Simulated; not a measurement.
**Simulated STM of Ru(0001)-(2x1)-N, fcc site**

Wanted: filled- and empty-state images of Ru(0001)-(2x1)-N, fcc site.

Program: an electronic-structure code. Level of theory: plane-wave DFT, PBEsol, built-in PAW, in the first sound run; inputs show where later runs differ. Results are calculated unless marked as measured.

### Step 1. Set-up

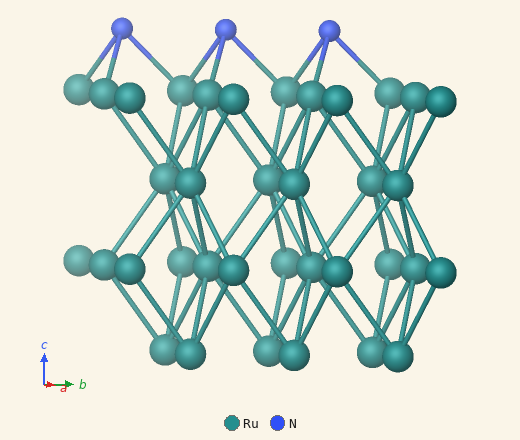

Start, viewed from the side, with the c axis up; ruthenium teal, nitrogen blue. 1×3×1 cells are drawn. Bonds to atoms that aren't drawn are left out. Some periodic images of atoms are drawn too.

The cell holds 9 atoms: 8 Ru and 1 N. Cell: a = 5.400 Å, b = 2.700 Å, c = 24.986 Å, α = 90.0°, β = 90.0°, γ = 60.0°. Vacuum lies along c.

### Step 2. Relaxing the slab

The structure is relaxed first, because levels and dipoles at a surface follow the positions of the outer atoms.

File input.yaml:

```yaml
crystal:
  lattice:
    - [5.4, 0.0, 0.0]
    - [1.35, 2.3382685902, 0.0]
    - [0.0, 0.0, 24.9859501393]
  atoms:
    - { symbol: Ru, position: [0.33333333, 0.66666667, 0.3401911856] }
    - { symbol: Ru, position: [0.83333333, 0.66666667, 0.3401911856] }
    - { symbol: Ru, position: [0.0, 0.0, 0.4257752833] }
    - { symbol: Ru, position: [0.5, 0.0, 0.4257752833] }
    - { symbol: Ru, position: [0.33333333, 0.66666667, 0.5113593811] }
    - { symbol: Ru, position: [0.83333333, 0.66666667, 0.5113593811] }
    - { symbol: Ru, position: [0.0, 0.0, 0.5969434789] }
    - { symbol: Ru, position: [0.5, 0.0, 0.5969434789] }
    - { symbol: "N", position: [0.1666666667, 0.3333333333, 0.6598088144] }
kpoints:
  mp_grid: { grid: [6, 12, 1] }
hamiltonian:
  xc: pbesol
scf:
  occupations: { method: fermi_dirac, width: 0.1 }
  convergence: { dr2_threshold: 1.0e-08 }
efield:
  axis: 3
  dipole_correction: true
  ramp_position: 0.97
  ramp_width: 0.06
relax:
  f_tol: 0.015
  max_steps: 90
  constraints: [{ sites: [0, 1, 2, 3] }]
output:
  write_potential: true
  write_density: true
  volumetric_format: npy
```

On the command line:

```console
$ dft run input.yaml --threads 4 --pin off --max-ram 6144MiB --backend cpu --events-out ev --progress --plain --runs-dir out
```

Numbers of over 12 decimals in the logs are rounded to 6 here.

Log:

```text
Engine: dft, aarch64-unknown-linux-gnu
Pseudopotentials: kind: paw
Pseudopotential: Ru, paw, valence charge 16, recommended cutoff 420 eV (normal), Ru.paw
Pseudopotential: N, paw, valence charge 5, recommended cutoff 420 eV (normal), N.paw
Functional definition: PBEsol
  exchange = pbesol_x
  correlation = pbesol_c
Crystal: 9 atoms, lattice volume = 315.489 Å³
Basis set: ecut = 420 eV, 6173 PW (Γ), exchange–correlation on 80×40×360 points (8 copies of the dense FFT grid, shifted against one another)
Bands: 80, of which v1, the nominal top of the filled ones, is band 67 counted from 1 (66 counted from 0)
Symmetry: 2 space group operations
Space group: Pm (ITA 6), of the structure as read, at distance tolerance 6.8e-5 Å
k-points: 25 of 72 (time reversal used)
Non-local potential: Ru, projectors of the file, l = 0: 3, l = 1: 2, l = 2: 2, l = 3: 1
Non-local potential: N, projectors of the file, l = 0: 2, l = 1: 2, l = 2: 1
PAW form: soft (Blöchl's): semilocal exchange-correlation on the pseudo side does not see the compensation charge
PAW frozen core: Ru, regenerated for the run's functional, and the local potential with it (the file was generated under x = pbe(κ = 0.804, μ = 0.219515), c = pbe(β = 0.066725))
PAW frozen core: N, regenerated for the run's functional, and the local potential with it (the file was generated under x = pbe(κ = 0.804, μ = 0.219515), c = pbe(β = 0.066725))
PAW one-centre angular grid: Ru, 590 points (default); XC on 64 Gauss nodes
PAW one-centre angular grid: N, 110 points (default); XC on 64 Gauss nodes
Initial density: superposition of atomic densities (neutral atoms: chi_scale 0, normalization atom), corrected by the library's trained network
Initial wavefunctions: pseudopotential atomic-orbital guess
Functional: x = pbesol(κ = 0.804, μ = 0.123457), c = pbesol(β = 0.046)
SCF iter   1: F=—  HF=-46904.883135 eV  |F-HF|=—  |Δ(HF+E_count)|=         —  Δρ=1.15e-2  dr2=2.42e0  ethr=1.77e-3  p=-0.098 e·Å  D=-5.60e-2 V/Å  ΔV_dip=1.40 eV  dr2_dipole=2.60e-1  V_vac-E_F(+/−)=6.21/4.81 eV  ⟨swp⟩=9.1  Hψ=9677  notcnv=0
efield: sawtooth ramp at fractional position 0.9700 (set: `efield.ramp_position`, or a place that a band, a saddle search or an elastic batch's reference lends), width 0.0600; the density the first Hamiltonian is built on has a dipole p = -0.098 e·Å; the dipole correction subtracts the counter field D = -5.60e-2 V/Å, which shifts the + side's vacuum level by +1.40 eV against the − side's; the planar-averaged density in the ramp window peaks in size at 1.0e-5 e/Å³
preconditioner: auto → LDOS  [metal: Δε(μ)=0.006 eV  Ē_g=4.797 eV  σ=0.100 eV  W_gap=0.02  n_scr=54 (ndim 8)  ℏωp=17.4 eV  f_vac=0.576  D(μ)=8.26/eV (n_scr^D=42)  β→1.0]
SCF iter   2: F=—  HF=-46904.813560 eV  |F-HF|=—  |Δ(HF+E_count)|=   6.96e-2  Δρ=5.63e-3  dr2=1.96e-1  ethr=1.77e-3  p=-0.136 e·Å  D=-7.80e-2 V/Å  ΔV_dip=1.95 eV  dr2_dipole=7.34e-6  V_vac-E_F(+/−)=7.05/5.11 eV  ⟨swp⟩=2.0  Hψ=2520  notcnv=0
SCF iter   3: F=—  HF=-46904.797036 eV  |F-HF|=—  |Δ(HF+E_count)|=   1.65e-2  Δρ=1.04e-3  dr2=5.75e-3  ethr=1.47e-4  p=-0.129 e·Å  D=-7.38e-2 V/Å  ΔV_dip=1.84 eV  dr2_dipole=4.26e-5  V_vac-E_F(+/−)=6.99/5.15 eV  ⟨swp⟩=2.0  Hψ=2983  notcnv=0
SCF iter   4: F=—  HF=-46904.797067 eV  |F-HF|=—  |Δ(HF+E_count)|=   3.18e-5  Δρ=2.67e-4  dr2=8.10e-4  ethr=4.32e-6  p=-0.130 e·Å  D=-7.47e-2 V/Å  ΔV_dip=1.87 eV  dr2_dipole=2.06e-6  V_vac-E_F(+/−)=7.03/5.16 eV  ⟨swp⟩=2.9  Hψ=3766  notcnv=0
SCF iter   5: F=—  HF=-46904.797023 eV  |F-HF|=—  |Δ(HF+E_count)|=   4.49e-5  Δρ=9.46e-5  dr2=4.16e-5  ethr=6.09e-7  p=-0.130 e·Å  D=-7.43e-2 V/Å  ΔV_dip=1.86 eV  dr2_dipole=7.79e-7  V_vac-E_F(+/−)=7.04/5.18 eV  ⟨swp⟩=2.2  Hψ=3008  notcnv=0
SCF iter   6: F=—  HF=-46904.797030 eV  |F-HF|=—  |Δ(HF+E_count)|=   7.77e-6  Δρ=4.30e-5  dr2=1.38e-5  ethr=3.13e-8  p=-0.129 e·Å  D=-7.42e-2 V/Å  ΔV_dip=1.85 eV  dr2_dipole=1.88e-7  V_vac-E_F(+/−)=7.04/5.19 eV  ⟨swp⟩=3.2  Hψ=4288  notcnv=0
SCF iter   7: F=—  HF=-46904.797025 eV  |F-HF|=—  |Δ(HF+E_count)|=   5.58e-6  Δρ=1.18e-5  dr2=1.12e-6  ethr=1.03e-8  p=-0.129 e·Å  D=-7.41e-2 V/Å  ΔV_dip=1.85 eV  dr2_dipole=1.28e-7  V_vac-E_F(+/−)=7.05/5.19 eV  ⟨swp⟩=2.1  Hψ=2868  notcnv=0
SCF iter   8: F=—  HF=-46904.797012 eV  |F-HF|=—  |Δ(HF+E_count)|=   1.29e-5  Δρ=5.19e-6  dr2=1.55e-7  ethr=8.46e-10  p=-0.129 e·Å  D=-7.40e-2 V/Å  ΔV_dip=1.85 eV  dr2_dipole=1.68e-8  V_vac-E_F(+/−)=7.05/5.20 eV  ⟨swp⟩=3.3  Hψ=4368  notcnv=0
SCF iter   9: F=—  HF=-46904.797012 eV  |F-HF|=—  |Δ(HF+E_count)|=   2.54e-7  Δρ=1.96e-6  dr2=1.94e-8  ethr=1.17e-10  p=-0.129 e·Å  D=-7.40e-2 V/Å  ΔV_dip=1.85 eV  dr2_dipole=7.96e-10  V_vac-E_F(+/−)=7.05/5.20 eV  ⟨swp⟩=2.7  Hψ=3679  notcnv=0
SCF iter  10: F=-46904.797012 eV  HF=-46904.797012 eV  |F-HF|=1.66e-8  |Δ(HF+E_count)|=   6.14e-8  Δρ=7.32e-7  dr2=2.43e-9  ethr=7.52e-12  p=-0.129 e·Å  D=-7.40e-2 V/Å  ΔV_dip=1.85 eV  dr2_dipole=4.22e-10  V_vac-E_F(+/−)=7.05/5.20 eV  ⟨swp⟩=10.8  Hψ=14882  notcnv=0
SCF 1 converged in 10 iterations: F = -46904.797012 eV  dr2 = 2.43e-9
  greatest PAW one-centre occupation: 0.999 electrons in one spin orbital (limit 2), on the Ru atom at site 0 (counted from 0), in its partial waves of l = 0
relax step   1: F+E_penalty+E_count = -46904.79701225 eV  Δ(F+E_penalty+E_count) = +0.000e0 eV  max|allowed force component| = 4.521e0 eV/Å  Δτ_max = 0.0000 Å  (10 SCF iters, accepted)
Initial density: handed on by an earlier stage of this run
Initial wavefunctions: those handed on with the density
iter 1 solved again at ethr=6.73e-4 eV; its pass at ethr=3.10e-3 eV (dr2=8.95e-1 eV) is discarded
SCF iter   1: F=—  HF=-46905.872266 eV  |F-HF|=—  |Δ(HF+E_count)|=         —  Δρ=1.50e-2  dr2=9.39e-1  ethr=6.73e-4  p=-0.129 e·Å  D=-7.40e-2 V/Å  ΔV_dip=1.85 eV  dr2_dipole=6.67e-2  V_vac-E_F(+/−)=7.04/5.20 eV  ⟨swp⟩=1.9  Hψ=6895  notcnv=0
efield: sawtooth ramp at fractional position 0.9700 (set: `efield.ramp_position`, or a place that a band, a saddle search or an elastic batch's reference lends), width 0.0600; the density the first Hamiltonian is built on has a dipole p = -0.129 e·Å; the dipole correction subtracts the counter field D = -7.40e-2 V/Å, which shifts the + side's vacuum level by +1.85 eV against the − side's; the planar-averaged density in the ramp window peaks in size at 1.2e-6 e/Å³
preconditioner: auto → LDOS  [metal: Δε(μ)=0.014 eV  Ē_g=4.924 eV  σ=0.100 eV  W_gap=0.03  n_scr=54 (ndim 8)  ℏωp=17.4 eV  f_vac=0.578  D(μ)=8.90/eV (n_scr^D=46)  β→1.0]
[...]
relax step   5: F+E_penalty+E_count = -46906.04999129 eV  Δ(F+E_penalty+E_count) = +2.759e-2 eV  max|allowed force component| = 1.829e0 eV/Å  Δτ_max = 0.1944 Å  (10 SCF iters, rejected (line search))
relax step   6: F+E_penalty+E_count = -46906.14168544 eV  Δ(F+E_penalty+E_count) = -6.410e-2 eV  max|allowed force component| = 3.284e-1 eV/Å  Δτ_max = 0.0928 Å  (9 SCF iters, accepted)
relax step   7: F+E_penalty+E_count = -46906.16667180 eV  Δ(F+E_penalty+E_count) = -2.499e-2 eV  max|allowed force component| = 2.611e-1 eV/Å  Δτ_max = 0.1000 Å  (9 SCF iters, accepted)
relax step   8: F+E_penalty+E_count = -46906.16549968 eV  Δ(F+E_penalty+E_count) = +1.172e-3 eV  max|allowed force component| = 5.103e-1 eV/Å  Δτ_max = 0.1427 Å  (9 SCF iters, rejected (line search))
relax step   9: F+E_penalty+E_count = -46906.18113611 eV  Δ(F+E_penalty+E_count) = -1.446e-2 eV  max|allowed force component| = 7.669e-2 eV/Å  Δτ_max = 0.0695 Å  (9 SCF iters, accepted)
relax step  10: F+E_penalty+E_count = -46906.18541304 eV  Δ(F+E_penalty+E_count) = -4.277e-3 eV  max|allowed force component| = 1.054e-1 eV/Å  Δτ_max = 0.0750 Å  (9 SCF iters, accepted)
relax step  11: F+E_penalty+E_count = -46906.18594832 eV  Δ(F+E_penalty+E_count) = -5.353e-4 eV  max|allowed force component| = 7.558e-2 eV/Å  Δτ_max = 0.0628 Å  (9 SCF iters, accepted)
relax step  12: F+E_penalty+E_count = -46906.18709033 eV  Δ(F+E_penalty+E_count) = -1.142e-3 eV  max|allowed force component| = 3.795e-2 eV/Å  Δτ_max = 0.0108 Å  (7 SCF iters, accepted)
SCF iter   1: F=—  HF=-46906.187415 eV  |F-HF|=—  |Δ(HF+E_count)|=         —  Δρ=5.57e-4  dr2=5.54e-4  ethr=6.59e-6  p=-0.045 e·Å  D=-2.58e-2 V/Å  ΔV_dip=0.65 eV  dr2_dipole=4.21e-6  V_vac-E_F(+/−)=5.87/5.23 eV  ⟨swp⟩=2.0  Hψ=3617  notcnv=0  defer=4
efield: sawtooth ramp at fractional position 0.9700 (set: `efield.ramp_position`, or a place that a band, a saddle search or an elastic batch's reference lends), width 0.0600; the density the first Hamiltonian is built on has a dipole p = -0.045 e·Å; the dipole correction subtracts the counter field D = -2.58e-2 V/Å, which shifts the + side's vacuum level by +0.65 eV against the − side's; the planar-averaged density in the ramp window peaks in size at 1.5e-6 e/Å³
preconditioner: auto → LDOS  [metal: Δε(μ)=0.023 eV  Ē_g=5.118 eV  σ=0.100 eV  W_gap=0.06  n_scr=54 (ndim 8)  ℏωp=17.4 eV  f_vac=0.583  D(μ)=7.64/eV (n_scr^D=42)  β→1.0]
SCF iter   2: F=—  HF=-46906.187261 eV  |F-HF|=—  |Δ(HF+E_count)|=   1.55e-4  Δρ=2.48e-4  dr2=1.76e-4  ethr=4.16e-7  p=-0.045 e·Å  D=-2.58e-2 V/Å  ΔV_dip=0.65 eV  dr2_dipole=6.89e-8  V_vac-E_F(+/−)=5.87/5.23 eV  ⟨swp⟩=3.0  Hψ=4672  notcnv=0  defer=4
SCF iter   3: F=—  HF=-46906.187199 eV  |F-HF|=—  |Δ(HF+E_count)|=   6.17e-5  Δρ=5.35e-5  dr2=7.80e-6  ethr=1.32e-7  p=-0.045 e·Å  D=-2.58e-2 V/Å  ΔV_dip=0.65 eV  dr2_dipole=7.54e-8  V_vac-E_F(+/−)=5.87/5.23 eV  ⟨swp⟩=2.2  Hψ=3480  notcnv=0  defer=4
SCF iter   4: F=—  HF=-46906.187180 eV  |F-HF|=—  |Δ(HF+E_count)|=   1.86e-5  Δρ=1.22e-5  dr2=8.67e-7  ethr=5.86e-9  p=-0.045 e·Å  D=-2.58e-2 V/Å  ΔV_dip=0.65 eV  dr2_dipole=1.08e-8  V_vac-E_F(+/−)=5.87/5.23 eV  ⟨swp⟩=3.0  Hψ=4439  notcnv=0  defer=4
SCF iter   5: F=—  HF=-46906.187180 eV  |F-HF|=—  |Δ(HF+E_count)|=   2.20e-8  Δρ=4.10e-6  dr2=6.97e-8  ethr=6.52e-10  p=-0.045 e·Å  D=-2.58e-2 V/Å  ΔV_dip=0.65 eV  dr2_dipole=2.38e-9  V_vac-E_F(+/−)=5.87/5.23 eV  ⟨swp⟩=2.2  Hψ=3268  notcnv=0  defer=4
SCF iter   6: F=-46906.187181 eV  HF=-46906.187181 eV  |F-HF|=3.58e-8  |Δ(HF+E_count)|=   8.19e-8  Δρ=1.50e-6  dr2=8.14e-9  ethr=7.52e-12  p=-0.045 e·Å  D=-2.58e-2 V/Å  ΔV_dip=0.65 eV  dr2_dipole=9.66e-10  V_vac-E_F(+/−)=5.87/5.23 eV  ⟨swp⟩=11.7  Hψ=16194  notcnv=0
SCF 13 converged in 6 iterations: F = -46906.187181 eV  dr2 = 8.14e-9
relax step  13: F+E_penalty+E_count = -46906.18718059 eV  Δ(F+E_penalty+E_count) = -9.026e-5 eV  max|allowed force component| = 6.441e-3 eV/Å  Δτ_max = 0.0088 Å  (6 SCF iters, accepted)
NSCF: frozen V_eff on 25 k-points
the band table was solved once a step of the walk had ended and its energy, with any forces and stress, was formed, with the checks that follow a solve (8951 applications of the Hamiltonian). They found nothing against the state; the energy, forces and stress were not computed again (output.eigenvalues in the input reference)
WARN: The output density's exchange-correlation potential varies sharply where the density is thin. Do not read a vacuum level from v_tot or v_xc, or from such a field of the output density. On a cell that repeats whose density bears no net charge and no dipole along the vacuum's axis use v_es (v_loc + v_h of the components); under efield.dipole_correction with no amplitude use v_es + v_field, which holds any externa [...]
SCF converged after 6 iterations
Free energy (F): -46906.187181 eV
Harris-Foulkes:  -46906.187181 eV  (|F-HF|=3.58e-8)
Internal energy: -46905.929122 eV  (E = F + TS)
E sigma→0 (E₀):  -46906.058151 eV
Entropy (-TS):   -0.258059 eV (-28.673 meV/atom)
Fermi energy:    4.779018 eV
Dipole field:    D = -0.025870 V/Å  (p = -0.045104 e·Å, saw-weighted, corrected)
Work function:   Φ+ = 5.8733 eV   Φ− = 5.2270 eV
Levels:          The Fermi level and band energies are counted from a zero that moves with the ramp; work functions are not
--- Per-component energies (eV) ---
  E_band       = -2837.670996
  E_kinetic    = 4235.585220
  E_local      = -233893.860505  (includes V_loc(G=0)·N_el)
  E_nonlocal   = 2807.898634
  E_hartree    = 113895.655921
  E_xc         = -1569.395561
  E_vxc        = -1977.479547  (∫ρ·V_xc dr)
  E_paw        = -27318.179301  (= ΣΔE_a)
  E_vpaw       = -1798.983016  (= ΣTr[D̂ρ^β])
  E_aug_tail   = -0.001561  (compensation charges beyond the density's cutoff)
  E_efield     = 0.000583  (sawtooth field / dipole correction)
  E_vefield    = -2.155441  (∫n·V_field dr)
  E_ewald      = 94934.312981
  E_core_change = 2.054467  (= ΣΔE_core)
  E_smearing   = -0.258059  (= −TS)
  E_closure    = 0.000000  (closes the sum)
  Σ components = -46906.187181   (vs F -46906.187181, Δ=0.00e0)
--- Forces (eV/Å), atoms counted from 1 ---
  atom   1  Ru    -0.03975380     0.02295187     0.95063836
  atom   2  Ru     0.12085609    -0.06977630     0.96346768
  atom   3  Ru    -0.16916605     0.09766806    -1.18109366
  atom   4  Ru     0.09424517    -0.05441248    -0.73465091
  atom   5  Ru    -0.00457766     0.00264291    -0.00027696
  atom   6  Ru    -0.00317453     0.00183282    -0.00459245
  atom   7  Ru    -0.00071426     0.00041238    -0.00013687
  atom   8  Ru     0.00261631    -0.00151052     0.00022432
  atom   9  N     -0.00036003     0.00020786     0.00644142
  max |Σ_I F_I| component: 2.88e-5 eV/Å
--- Band table (eV; the first three rows and the last of 25) ---
  k-point 0: bands = [... 63 lower, 4.2499, 4.3584, 4.6982, 5.1716, 5.2984, 5.3776, 5.4981, 5.7894, ... 9 higher]
  k-point 1: bands = [... 63 lower, 3.9967, 4.2912, 4.4906, 4.6987, 4.9112, 5.1850, 5.3314, 5.5936, ... 9 higher]
  k-point 2: bands = [... 63 lower, 3.7058, 3.8471, 3.9550, 4.2005, 4.4467, 4.8898, 5.1481, 5.2522, ... 9 higher]
  k-point 24: bands = [... 63 lower, 4.4427, 4.5567, 4.9081, 4.9309, 5.4471, 5.5267, 5.7337, 6.0866, ... 9 higher]
--- Relaxed structure (13 steps of the walk, 11 accepted, 0 SCFs on fresh bases) ---
  F+E_penalty+E_count = -46906.18718059 eV   max|allowed force component| = 6.441e-3 eV/Å
  atoms:
    - { symbol: Ru, position: [0.33333333, 0.66666667, 0.340191] }
    - { symbol: Ru, position: [0.833333, 0.66666667, 0.340191] }
    - { symbol: Ru, position: [0.0, 0.0, 0.4257752833] }
    - { symbol: Ru, position: [0.5, 0.0, 0.4257752833] }
    - { symbol: Ru, position: [0.323702, 0.676298, 0.508139] }
    - { symbol: Ru, position: [0.834804, 0.665196, 0.510608] }
    - { symbol: Ru, position: [-0.088004, 0.088004, 0.602640] }
    - { symbol: Ru, position: [0.444948, 0.055052, 0.594378] }
    - { symbol: N, position: [0.137883, 0.362117, 0.640079] }
```

It took 4.2 min on 4 threads of Arm Neoverse V1, shared host; peak memory 1.1 GiB; 16 min of CPU time.

This run has no spin polarisation although its electron count is odd.

Step by step:

| step | energy less that of the first step (eV) | largest force component (eV/Å) |
| --- | --- | --- |
| 1 | 0.0000 | 4.5207 |
| 2 | -0.9654 | 2.4789 |
| 3 | -1.2082 | 0.9338 |
| 4 | -1.2806 | 0.6011 |
| 5 | -1.2530 | 1.8288 |
| 6 | -1.3447 | 0.3284 |
| 7 | -1.3697 | 0.2611 |
| 8 | -1.3685 | 0.5103 |
| 9 | -1.3841 | 0.0767 |
| 10 | -1.3884 | 0.1054 |
| 11 | -1.3889 | 0.0756 |
| 12 | -1.3901 | 0.0379 |
| 13 | -1.3902 | 0.0064 |

Relaxation steps 5, 8 were tried and not accepted.

The run keeps the 2 symmetry operations that it works with, so distortions that break them were not tested.

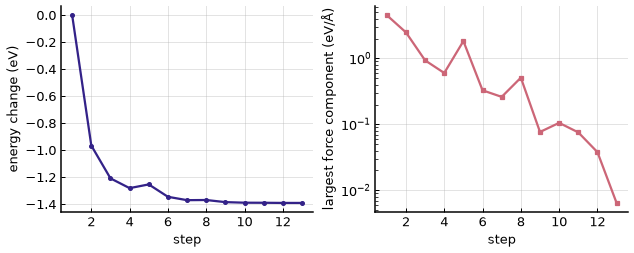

Energy and largest force along the relaxation.

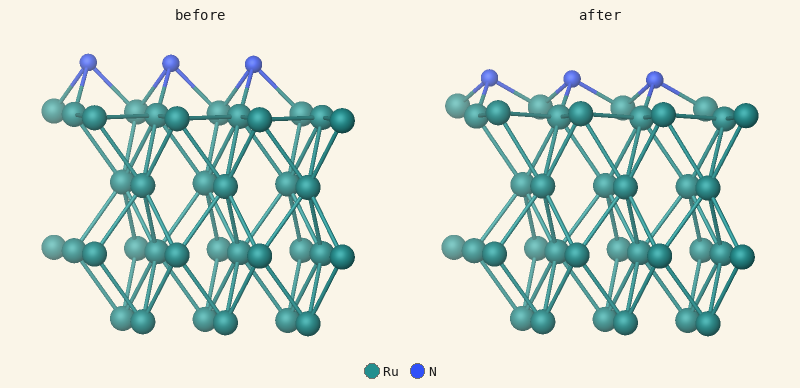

The structure before and after the relaxation, drawn at the same scale. Bonds to atoms that aren't drawn are left out.

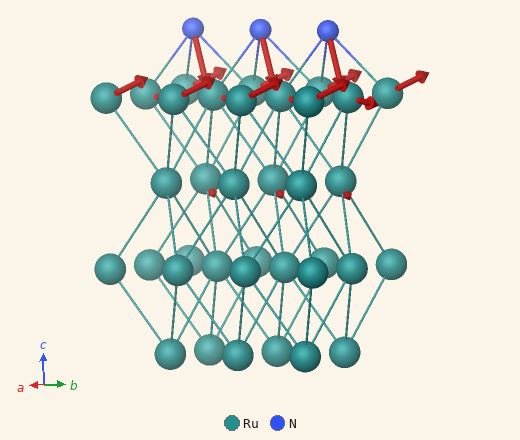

Displacements in the relaxation, exaggerated; the longest in the cell stands for 0.51 Å. Bonds to atoms that aren't drawn are left out. 1×3×1 cells are drawn. Some periodic images of atoms are drawn too.

The atoms that moved most (Å):

| atom | dx | dy | dz | length |
| --- | --- | --- | --- | --- |
| N9 | -0.117 | 0.067 | -0.493 | 0.511 |
| Ru7 | -0.356 | 0.206 | 0.142 | 0.435 |
| Ru8 | -0.223 | 0.129 | -0.064 | 0.265 |
| Ru5 | -0.039 | 0.023 | -0.080 | 0.092 |
| Ru6 | 0.006 | -0.003 | -0.019 | 0.020 |

Final coordinates:

```
Ru N
1.0
     5.40000    0.00000    0.00000
     1.35000    2.33827    0.00000
     0.00000    0.00000   24.98595
Ru N
8 1
Cartesian
  2.7000 1.5588 8.5000
  5.4000 1.5588 8.5000
  0.0000 0.0000 10.6384
  2.7000 0.0000 10.6384
  2.6610 1.5814 12.6963
  5.4060 1.5554 12.7580
  -0.3564 0.2058 15.0575
  2.4770 0.1287 14.8511
  1.2334 0.8467 15.9930
```

Numbers from this step:

```yaml
energy_at_zero_smearing: -46906.0582 eV
work_function_upper_face: 5.873 eV
work_function_lower_face: 5.227 eV
dipole_along_the_normal: -0.04510 e·Å
step_between_the_vacuum_levels: 0.6464 eV
```

The relaxation took 13 steps and lowered the energy by 1.4 eV; the largest force on the free atoms ends at 0.0064 eV/Å.

The work function of the upper face is 5.87 eV.

(Continued in part 2 of 3.)

[Logs are printed without paths, hosts, clocks, repeated set-up lines and the standing remarks that a program may print on its own settings, such as how far it seeks lower states.]

[Hosts, paths, dates, database ids (printed as entryN), source tags and the programs' standing remarks are cut or masked in the printed files.]
